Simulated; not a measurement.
# Geometry relaxation of GeSiH₃ClO

The run: geometry relaxation of GeSiH₃ClO. Method and program: PBE0/def2-SVP, RKS.

The geometry comes from this level: PBE0-D4/def2-TZVP. Figures and captions count atoms from 1; the log counts them from 0 in places.

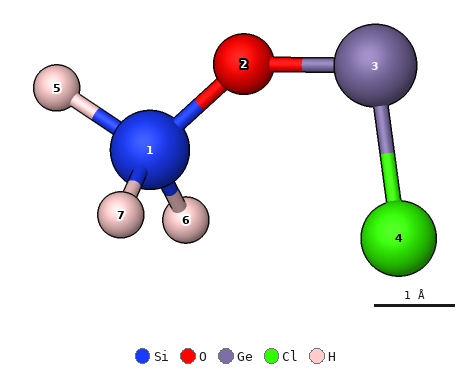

*The structure as given in the input (ball-and-stick view, seen at a tilt; atoms are numbered from 1 in the order of the input). Sticks mark near contacts.*

Bond lengths as drawn: Cl–Ge 2.21 Å, Ge–O 1.77 Å, H–Si 1.48 Å and O–Si 1.66 Å.

## Summary

| quantity | value |
| --- | --- |
| outcome | converged |
| total energy | −2902.648997 hartree |
| basis functions | 97 |
| largest force | 0.005 eV/Å |
| SCF solution under orbital rotations | stable |
| dipole moment | 1.27 D |
| hardware | 1 thread of Arm Neoverse V2, 24 GiB of memory available, shared host |
| wall time | 26 s |
| peak memory | 0.2 GiB |

## Input
```yaml
basis:
  gaussian:
    orbitals: def2-SVP
crystal:
  periodic: [false, false, false]
  atoms:
    - {symbol: Si, position_ang: [0.184400, 0.664200, -0.614200]}
    - {symbol: O, position_ang: [0.434500, -0.959500, -0.413800]}
    - {symbol: Ge, position_ang: [0.076600, -2.215900, 0.776900]}
    - {symbol: Cl, position_ang: [-0.991800, -0.995100, 2.277600]}
    - {symbol: H, position_ang: [0.795900, 1.045400, -1.911300]}
    - {symbol: H, position_ang: [-1.268900, 0.965100, -0.643300]}
    - {symbol: H, position_ang: [0.830700, 1.427800, 0.482400]}
total_charge: 0
hamiltonian:
  xc: pbe0
relax: {}
```

Launch command:
```bash
dft run molecule.yaml --threads 1 --pin off --max-ram 3480MiB --events-out events.jsonl --progress --plain --runs-dir runs
```

## The program's output
```
The last accepted step is kept in runs//last_step.txt (removed where the run ends without a failure and the disk answers)
Functional definition: PBE0
  name "PBE0"
  parameter a = 0.25
  parameter kappa = 0.804
  parameter beta = 0.06672455060314922
  exchange = (1 - a)*pbe_x(kappa = kappa, mu = beta*pi^2/3) + a*exact_x
  correlation = pbe_c(beta = beta)
986 factors; integrals over basis functions are off by at most 6.0e-4 eV
mean field evaluation 1: about -78980.4597 eV, gradient 5.0e1 eV
mean field evaluation 2: about -78953.7102 eV, gradient 1.2e2 eV
mean field evaluation 4: about -78984.9592 eV, gradient 6.8e0 eV
mean field evaluation 8: about -78985.0896 eV, gradient 4.8e-2 eV
mean field -78985.08962696 eV, -2902.6485057742 hartree, gradient 2.2e-5 eV, S^2 0.000000; 0 other end points of the search recorded, 0 dependent functions left out
the calculation of the forces begins
reference -78985.08965293 eV, -2902.6485067287 hartree; 37, 37 occupied and 60, 60 virtual orbitals, 986 factors
relax step   1: F+E_penalty+E_count = -78985.08962696 eV  Δ(F+E_penalty+E_count) = +0.000e0 eV  max|allowed force component| = 6.163e-1 eV/Å  Δτ_max = 0.0000 Å  (26 SCF iters, accepted)
these checks for a lower state are left out or cut short: starts, cluster_reference, orbital_swaps, neighbouring_geometries, increment
986 factors; integrals over basis functions are off by at most 6.1e-4 eV
mean field evaluation 16: about -78985.0899 eV, gradient 1.1e0 eV
mean field -78985.09999284 eV, -2902.6488867131 hartree, gradient 8.2e-5 eV, S^2 0.000000; 0 other end points of the search recorded, 0 dependent functions left out
the calculation of the forces begins
reference -78985.10001885 eV, -2902.6488876691 hartree; 37, 37 occupied and 60, 60 virtual orbitals, 986 factors
relax step   2: F+E_penalty+E_count = -78985.09999284 eV  Δ(F+E_penalty+E_count) = -1.037e-2 eV  max|allowed force component| = 3.772e-1 eV/Å  Δτ_max = 0.0207 Å  (28 SCF iters, accepted)
these checks for a lower state are left out or cut short: starts, cluster_reference, orbital_swaps, neighbouring_geometries, increment
986 factors; integrals over basis functions are off by at most 6.2e-4 eV
mean field -78985.10273211 eV, -2902.6489873795 hartree, gradient 8.4e-5 eV, S^2 0.000000; 0 other end points of the search recorded, 0 dependent functions left out
the calculation of the forces begins
reference -78985.10275814 eV, -2902.6489883360 hartree; 37, 37 occupied and 60, 60 virtual orbitals, 986 factors
relax step   3: F+E_penalty+E_count = -78985.10273211 eV  Δ(F+E_penalty+E_count) = -2.739e-3 eV  max|allowed force component| = 1.120e-1 eV/Å  Δτ_max = 0.0115 Å  (28 SCF iters, accepted)
these checks for a lower state are left out or cut short: starts, cluster_reference, orbital_swaps, neighbouring_geometries, increment
986 factors; integrals over basis functions are off by at most 6.2e-4 eV
mean field -78985.10295043 eV, -2902.6489954028 hartree, gradient 1.2e-5 eV, S^2 0.000000; 0 other end points of the search recorded, 0 dependent functions left out
the calculation of the forces begins
reference -78985.10297645 eV, -2902.6489963590 hartree; 37, 37 occupied and 60, 60 virtual orbitals, 986 factors
relax step   4: F+E_penalty+E_count = -78985.10295043 eV  Δ(F+E_penalty+E_count) = -2.183e-4 eV  max|allowed force component| = 2.216e-2 eV/Å  Δτ_max = 0.0027 Å  (24 SCF iters, accepted)
these checks for a lower state are left out or cut short: starts, cluster_reference, orbital_swaps, neighbouring_geometries, increment
986 factors; integrals over basis functions are off by at most 6.2e-4 eV
mean field evaluation 32: about -78985.0946 eV, gradient 1.5e-1 eV
mean field -78985.10295730 eV, -2902.6489956552 hartree, gradient 1.1e-5 eV, S^2 0.000000; 0 other end points of the search recorded, 0 dependent functions left out
the calculation of the forces begins
reference -78985.10298332 eV, -2902.6489966112 hartree; 37, 37 occupied and 60, 60 virtual orbitals, 986 factors
relax step   5: F+E_penalty+E_count = -78985.10295730 eV  Δ(F+E_penalty+E_count) = -6.869e-6 eV  max|allowed force component| = 1.644e-2 eV/Å  Δτ_max = 0.0023 Å  (24 SCF iters, accepted)
these checks for a lower state are left out or cut short: starts, cluster_reference, orbital_swaps, neighbouring_geometries, increment
986 factors; integrals over basis functions are off by at most 6.2e-4 eV
mean field -78985.10297208 eV, -2902.6489961983 hartree, gradient 5.1e-5 eV, S^2 0.000000; 0 other end points of the search recorded, 0 dependent functions left out
the calculation of the forces begins
reference -78985.10299809 eV, -2902.6489971542 hartree; 37, 37 occupied and 60, 60 virtual orbitals, 986 factors
relax step   6: F+E_penalty+E_count = -78985.10297208 eV  Δ(F+E_penalty+E_count) = -1.478e-5 eV  max|allowed force component| = 3.943e-3 eV/Å  Δτ_max = 0.0012 Å  (20 SCF iters, accepted)
```

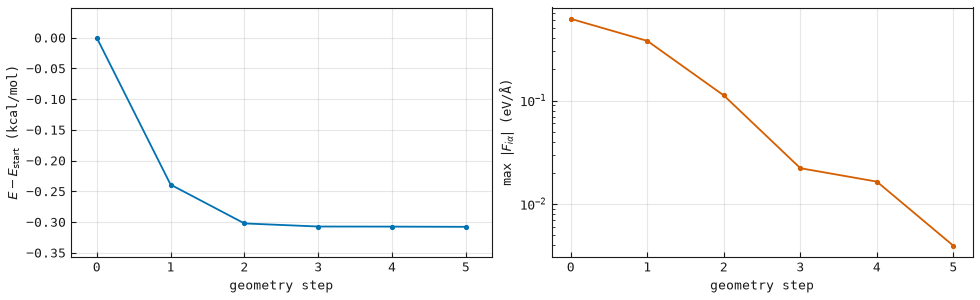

*Progress of the relaxation, step by step (the first geometry is step 0 here and step 1 in the log).*

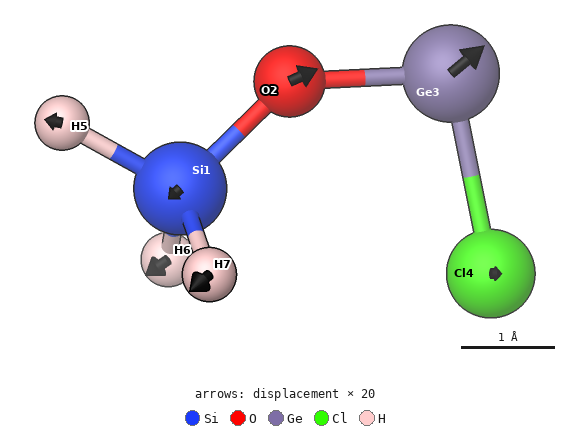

*The starting structure with the displacements as black arrows, magnified 20 times (ball-and-stick view, seen at a tilt). The two geometries are laid on each other by the best rigid fit.*

The atom that moves furthest after the best rigid fit is Ge3 (0.024 Å). Largest moves by element: Ge 0.024 Å, O 0.017 Å, H 0.017 Å, Si 0.009 Å, Cl 0.007 Å. Distances before and after: Si1–O2 1.655 → 1.680 Å, Ge3–Cl4 2.210 → 2.223 Å, Si1–H5 1.484 → 1.490 Å. After 5 geometry steps the energy has fallen by 0.31 kcal/mol. The largest force component goes from 0.62 to 0.0039 eV/Å. (Atoms are counted from 1 in the order of the input.)

```
986 factors; integrals over basis functions are off by at most 6.2e-4 eV
mean field -78985.10297208 eV, -2902.6489961983 hartree, gradient 5.1e-5 eV, S^2 0.000000; 1 other end points of the search recorded, 0 dependent functions left out
the calculation of the forces begins
reference -78985.10299809 eV, -2902.6489971542 hartree; 37, 37 occupied and 60, 60 virtual orbitals, 986 factors
Total energy: -78985.10299809 eV, -2902.6489971542 hartree
Atom 0 at     0.183423     0.672984    -0.615699 Å, force    -0.000657    -0.000877     0.001585 eV/Å
Atom 1 at     0.434633    -0.974990    -0.406424 Å, force     0.001917     0.001110    -0.003943 eV/Å
Atom 2 at     0.079303    -2.239357     0.781525 Å, force    -0.001376    -0.001270     0.003250 eV/Å
Atom 3 at    -0.994015    -0.999641     2.281880 Å, force     0.000350     0.000266    -0.001079 eV/Å
Atom 4 at     0.798493     1.050679    -1.919551 Å, force    -0.000230     0.000405     0.000091 eV/Å
Atom 5 at    -1.276394     0.978228    -0.649424 Å, force    -0.000423     0.000101    -0.000098 eV/Å
Atom 6 at     0.835958     1.444098     0.481993 Å, force     0.000419     0.000265     0.000194 eV/Å
Dipole moment:     0.119359    -0.183424    -0.148002 e Å
```

## Trajectory as extended XYZ (Å, eV, eV/Å), 6 frames, from step=1 to step=6
```
7
Properties=species:S:1:pos:R:3:forces:R:3 step=1 energy=-78985.08963
Si    0.1844    0.6642   -0.6142   -0.0711   0.5791  -0.1071
O     0.4345   -0.9595   -0.4138    0.1087  -0.6163   0.0511
Ge    0.0766   -2.2159    0.7769    0.0630  -0.2815  -0.0020
Cl   -0.9918   -0.9951    2.2776   -0.0670   0.1070   0.0812
H     0.7959    1.0454   -1.9113    0.0463   0.0625  -0.1124
H    -1.2689    0.9651   -0.6433   -0.1464   0.0511  -0.0125
H     0.8307    1.4278    0.4824    0.0665   0.0981   0.1019
7
Properties=species:S:1:pos:R:3:forces:R:3 step=2 energy=-78985.09999
Si    0.1835    0.6654   -0.6130   -0.0518   0.3772  -0.0587
O     0.4327   -0.9689   -0.4063    0.0670  -0.3693   0.0269
Ge    0.0796   -2.2362    0.7797    0.0081  -0.0320  -0.0019
Cl   -0.9906   -0.9932    2.2743   -0.0191   0.0095   0.0316
H     0.7964    1.0505   -1.9146    0.0136   0.0001  -0.0257
H    -1.2742    0.9749   -0.6480   -0.0313   0.0022   0.0019
H     0.8341    1.4395    0.4822    0.0136   0.0122   0.0258
7
Properties=species:S:1:pos:R:3:forces:R:3 step=3 energy=-78985.10273
Si    0.1843    0.6704   -0.6164   -0.0244   0.1120  -0.0003
O     0.4335   -0.9743   -0.4053    0.0130  -0.0954   0.0150
Ge    0.0790   -2.2410    0.7827    0.0019   0.0266  -0.0144
Cl   -0.9935   -1.0007    2.2825    0.0004  -0.0040   0.0005
H     0.7986    1.0530   -1.9200   -0.0009  -0.0163   0.0080
H    -1.2756    0.9796   -0.6502    0.0103  -0.0103  -0.0015
H     0.8351    1.4450    0.4811   -0.0003  -0.0126  -0.0074
7
Properties=species:S:1:pos:R:3:forces:R:3 step=4 energy=-78985.10295
Si    0.1835    0.6730   -0.6161   -0.0042   0.0138   0.0021
O     0.4339   -0.9745   -0.4057    0.0002  -0.0222   0.0090
Ge    0.0790   -2.2403    0.7823    0.0038   0.0154  -0.0134
Cl   -0.9938   -1.0016    2.2832   -0.0011   0.0014   0.0011
H     0.7989    1.0512   -1.9199   -0.0006  -0.0033   0.0023
H    -1.2764    0.9792   -0.6508    0.0047  -0.0017   0.0016
H     0.8363    1.4450    0.4813   -0.0029  -0.0034  -0.0027
7
Properties=species:S:1:pos:R:3:forces:R:3 step=5 energy=-78985.10296
Si    0.1835    0.6728   -0.6158   -0.0025   0.0086   0.0012
O     0.4348   -0.9750   -0.4066    0.0029  -0.0014  -0.0048
Ge    0.0795   -2.2393    0.7812   -0.0094   0.0029   0.0164
Cl   -0.9946   -0.9995    2.2829    0.0087  -0.0078  -0.0133
H     0.7984    1.0512   -1.9196    0.0001  -0.0013   0.0002
H    -1.2764    0.9779   -0.6496    0.0011  -0.0003   0.0007
H     0.8363    1.4439    0.4819   -0.0008  -0.0007  -0.0005
7
Properties=species:S:1:pos:R:3:forces:R:3 step=6 energy=-78985.10297
Si    0.1834    0.6730   -0.6157   -0.0007  -0.0009   0.0016
O     0.4346   -0.9750   -0.4064    0.0019   0.0011  -0.0039
Ge    0.0793   -2.2394    0.7815   -0.0014  -0.0013   0.0032
Cl   -0.9940   -0.9996    2.2819    0.0003   0.0003  -0.0011
H     0.7985    1.0507   -1.9196   -0.0002   0.0004   0.0001
H    -1.2764    0.9782   -0.6494   -0.0004   0.0001  -0.0001
H     0.8360    1.4441    0.4820    0.0004   0.0003   0.0002
```

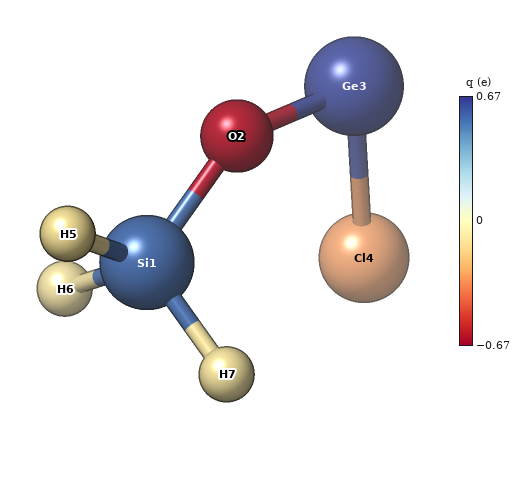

*Mulliken charges, as the colour of each atom (ball-and-stick view, seen at a tilt; atoms are numbered from 1 in the order of the input).*

By element: Si +0.56, O −0.62, Ge +0.64, Cl −0.31 and H −0.09 e.
